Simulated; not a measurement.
# Cs on the B site in BN: how the atoms around it move

Cs on the B site in BN, a crystal with space group F4̄3m: charge state +1, in a supercell of 128 atoms whose total spin moment was set to 1 μB. The atoms were relaxed with r²SCAN.

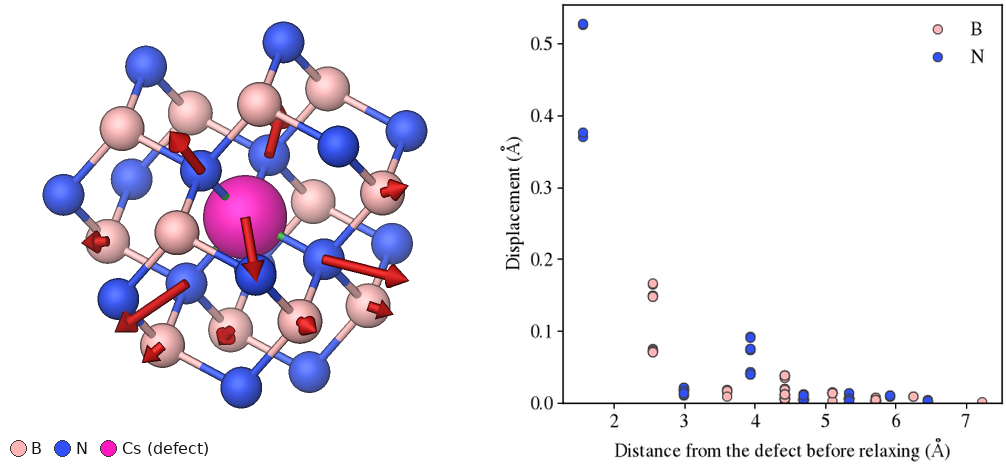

Left: the surroundings of the defect before relaxing, with arrows 3 times as long as the displacements. Right: how far each other atom moves.

The nearest neighbours of the Cs atom are four N. Their distance from it grows from 1.56 to 2.04 Å on average. They don't all do so alike: afterwards they lie between 1.91 and 2.17 Å away. Cs itself leaves the site's centre by 0.36 Å. The largest displacement of another atom is 0.53 Å; beyond 5.1 Å, half the shortest distance between a defect and its periodic image, no atom moves by more than 0.02 Å.

Cost of the run (relaxation of atoms, r2SCAN, spin-polarised, CsB63N64, 128 atoms, charge +1, k-mesh 1×1×1, cutoff 500 eV): 15 min of wall time on 4 threads of Intel Xeon Platinum 8175M at 2.50GHz (Skylake/Cascade Lake), shared host.
